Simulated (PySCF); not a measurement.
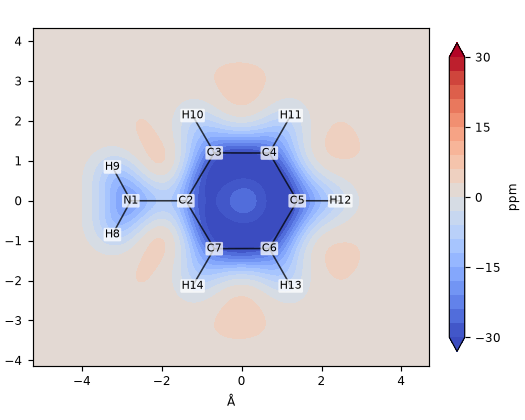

Figure. C6H7N, SMILES `Nc1ccccc1`. NICSzz (the component normal to the ring) 1.0 Å above the plane of the 6-membered ring C2/C3/C4/C5/C6/C7; GIAO shieldings; atoms are projected onto the map; negative values mean shielding.

Method: PBE0/def2-SVP; geometry: GFN2-xTB; program: PySCF. No frequency check shows the geometry to be a minimum.

Classify the ring and give its NICS values.

Answer. It is strongly diatropic (aromatic): NICS(0) = −8.6, NICS(1) = −10.2, NICS(1)zz = −25.6 ppm.

What absolute proton shieldings does the same calculation give?

Answer. From 24.6 ppm (H11 and H13) to 28.8 ppm (H8 and H9).

Cost: the PySCF run behind this (14 atoms in its input) took 43 s on one thread of Arm Neoverse V1. The host was shared with other jobs.
